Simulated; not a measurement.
**BH5O2Si (SMILES BO[SiH2]O): density, localisation and related maps**

```yaml
atoms:
  - { symbol: B, position_ang: [-1.7302, 0.5011, 0.6598] }
  - { symbol: O, position_ang: [-0.7020, -0.3537, 0.4760] }
  - { symbol: Si, position_ang: [0.8544, -0.2101, -0.1503] }
  - { symbol: O, position_ang: [0.9724, -1.0459, -1.5735] }
  - { symbol: H, position_ang: [-2.7642, 0.0635, 1.1085] }
  - { symbol: H, position_ang: [-1.6069, 1.6772, 0.3843] }
  - { symbol: H, position_ang: [1.1420, 1.2062, -0.4723] }
  - { symbol: H, position_ang: [1.7517, -0.7694, 0.8932] }
  - { symbol: H, position_ang: [0.9051, -2.0080, -1.5457] }
```

Method: RKS B3LYP/def2-SVP.

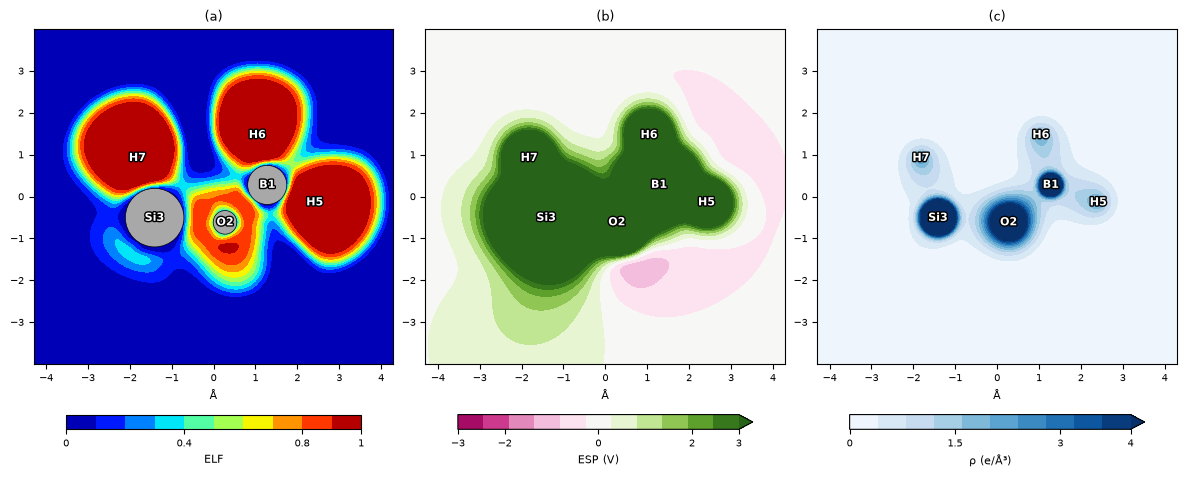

Figure 1. (a) ELF; (b) electrostatic potential; (c) total electron density on the plane of atoms O2, Si3 and H7. Grey discs cover the atomic cores in the ELF map.

Interpret the plot.

The plane passes through B, O, Si and H nuclei.
B–O (1.35 Å): ρ is about 2.1 e/Å³ halfway; the ELF peaks at about 0.90 between the atoms; a polar covalent bond.
Si–O (1.68 Å): ρ is about 1 e/Å³ halfway; the ELF peaks at about 0.90 between the atoms, as expected for a polar covalent bond.
B–H (1.21 Å): ρ is about 1.2 e/Å³ halfway; the ELF climbs to about 1 towards the hydrogen, as it does in any bond to H; a covalent bond by its length.
Si–H (1.48 Å): ρ at the midpoint is about 0.79 e/Å³; the ELF climbs to about 1 towards the hydrogen.
The ELF also peaks beside O2, away from the bonds: lone-pair regions.
In this plane, outside the dense part of the molecule, the potential is most negative (−1.2 V) near O2.

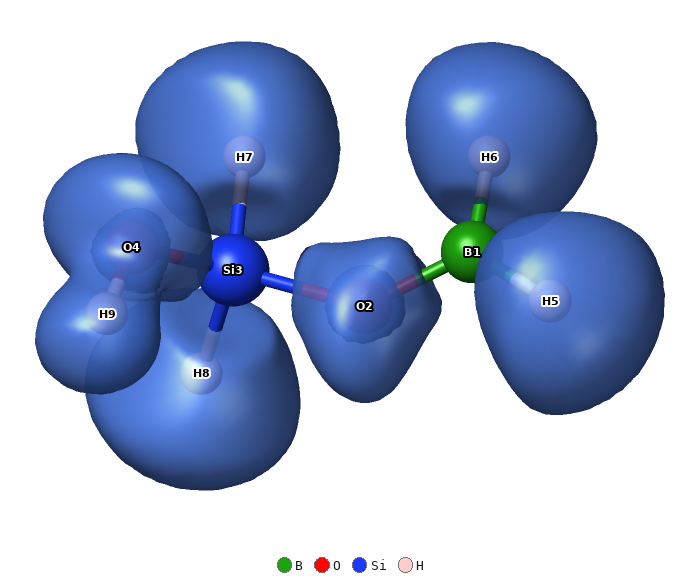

Figure 2. Isosurface of the ELF at 0.75 (blue), seen at an oblique angle. Only the valence region is drawn (cores and ρ < 0.01 e/Å³ removed).

What do the ELF domains correspond to?

The surface consists of four regions around hydrogen nuclei, one region on O in which the atom's valence shell and bonds are merged and one joined region spread over several atoms (H, O), in which their bonds and any lone pairs are merged.


 Si–O (1.65 Å): the ELF peaks at about 0.90 between the atoms: a shared but strongly polarised pair.

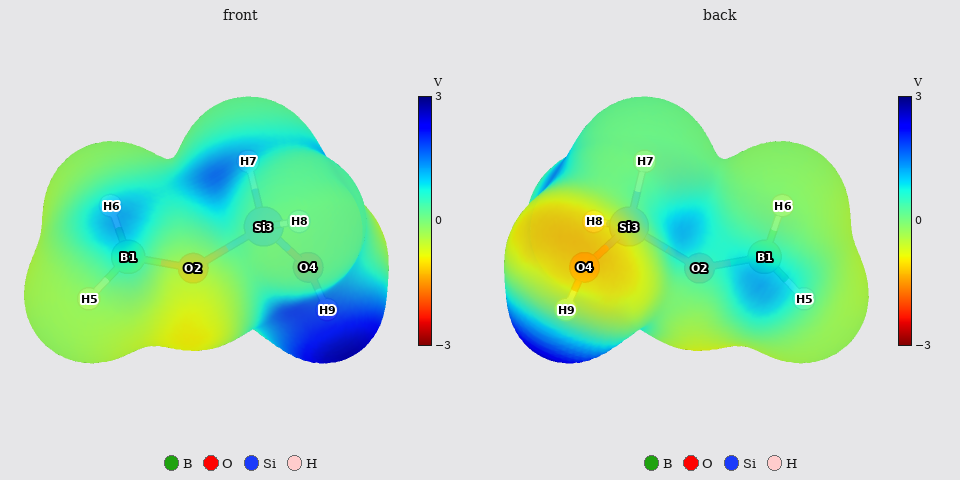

Figure 3. The molecular electrostatic potential painted on the density surface at 0.002 e/bohr³, seen from the front and from behind; the colour scale runs from red (negative) to blue (positive).

Describe the electrostatic potential map.

The most negative region (about −1.2 V) lies over O4, the most positive (about +2.7 V) over H9. O4 is a likely acceptor of a hydrogen bond.

The B3LYP/def2-SVP relaxation behind this (9 atoms in its input) took 69 s of wall time on one thread of Arm Neoverse V1. Launch command: `dft run input.yaml --threads 1 --pin off --max-ram 2048MiB --backend cpu --events-out ev --progress --plain --runs-dir out`. The host was shared with other jobs. The program was a development build.
